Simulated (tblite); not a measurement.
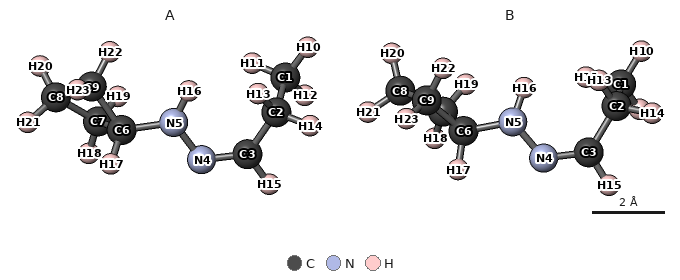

Two geometries of C7H14N2, drawn at one scale. One is the start of a relaxation, the other its converged end. Style: ball-and-stick. Shown face on.

Theory: GFN2-xTB geometry optimisation, gas phase in tblite. 

Which one is relaxed?

Structure B is the relaxed one. H23 moves most after the best rigid fit: 0.87 Å. By element the largest moves are H 0.87 Å, N 0.49 Å, C 0.45 Å. Among the contacts that change: N5–C6 1.466 → 1.429 Å, N4–N5 1.370 → 1.335 Å, C3–H15 1.114 → 1.080 Å, C3–N4 1.289 → 1.268 Å. Among the angles between lasting bonds that change: C6–N5–H16 122.7° → 116.0°, N5–C6–H17 112.6° → 106.7°, C3–N4–N5 117.9° → 123.2°. Over 145 geometry steps the energy falls by 0.361 eV.
